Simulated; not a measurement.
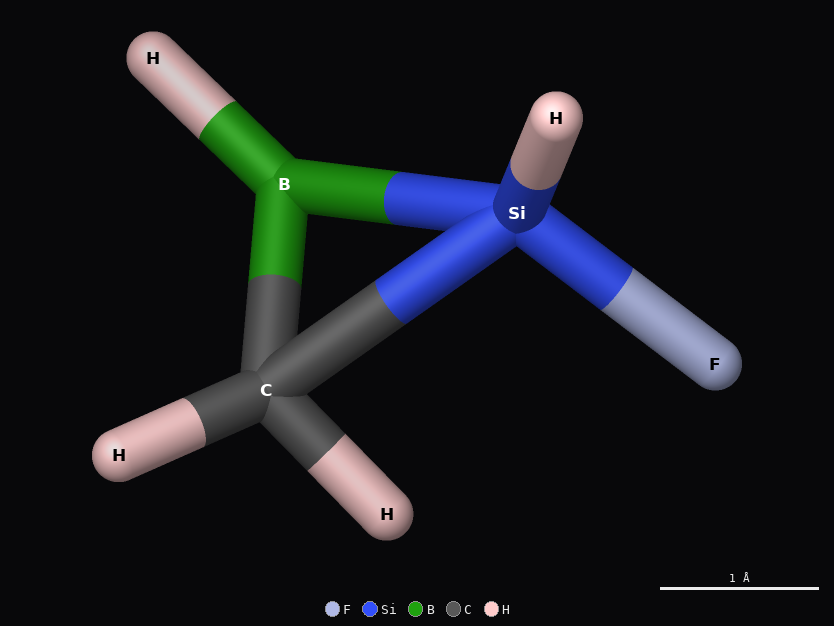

The structure as it stands in the input.

Input file:

```yaml
crystal:
  periodic: [false, false, false]
  atoms:
    - {symbol: F, position_ang: [-2.151157, -0.505694, -0.055810]}
    - {symbol: Si, position_ang: [-0.916077, 0.510501, -0.124132]}
    - {symbol: B, position_ang: [0.645491, 0.413171, 0.930293]}
    - {symbol: C, position_ang: [0.713334, -0.661595, -0.094697]}
    - {symbol: H, position_ang: [-1.260237, 1.444376, -1.223227]}
    - {symbol: H, position_ang: [1.489917, 1.124627, 1.364162]}
    - {symbol: H, position_ang: [1.619535, -0.938967, -0.630300]}
    - {symbol: H, position_ang: [-0.048606, -1.443619, -0.222089]}
basis:
  gaussian: {orbitals: "6-31G*"}
hamiltonian: {xc: {name: PBE}, dispersion: d3bjatm}
md: {timestep: 1 fs, n_steps: 30, ensemble: nvt_langevin, temperature: 500, initial_velocities: maxwell_boltzmann, friction: 0.01, seed: 287}
```

Command:

```sh
dft run in.yaml --threads 2 --pin off --events-out ev --progress --plain --max-ram 4352MiB
```

Output (its end):

```
mean field -12362.20821138 eV, -454.3027723627 hartree, gradient 1.1e-5 eV, S^2 0.000000; 1 other end points of the search recorded, 0 dependent functions left out
the calculation of the forces begins
reference -12362.20824215 eV, -454.3027734933 hartree; 19, 19 occupied and 53, 53 virtual orbitals, 814 factors
md step    30: t =    30.00 fs  T =   438.0 K  F+E_penalty+E_count = -12362.34758517 eV  E_kin = 0.452965 eV  (28 SCF iters, 3 dispersion substeps)
Total energy: -12362.34761593 eV, -454.3078953854 hartree
Atom 0 at    -2.083391    -0.655655     0.246122 Å, force     0.859069     1.169293    -0.549725 eV/Å
Atom 1 at    -0.982693     0.570316    -0.137822 Å, force    -0.790322    -1.652393     0.448433 eV/Å
Atom 2 at     0.721490     0.478053     0.711274 Å, force     0.016087     0.066753    -0.095538 eV/Å
Atom 3 at     0.800353    -0.756886    -0.140584 Å, force    -0.255973     0.845588     0.567709 eV/Å
Atom 4 at    -1.468768     1.197637    -1.420577 Å, force    -0.016775     0.006573     0.110533 eV/Å
Atom 5 at     1.548532     1.320489     0.974710 Å, force    -0.104072    -0.261452    -0.137871 eV/Å
Atom 6 at     1.781802    -0.804286    -0.617101 Å, force     0.180091    -0.472135    -0.314757 eV/Å
Atom 7 at     0.150304    -1.639661    -0.268042 Å, force     0.111895     0.297773    -0.028785 eV/Å
Dipole moment:     0.076576     0.124770    -0.245960 e Å
```

The calculation finished and met its thresholds.

The calculation behind this (8 atoms in its input) took 32 s (wall time) on 2 threads of Arm Neoverse V1. The host was shared, and the program was a development build.
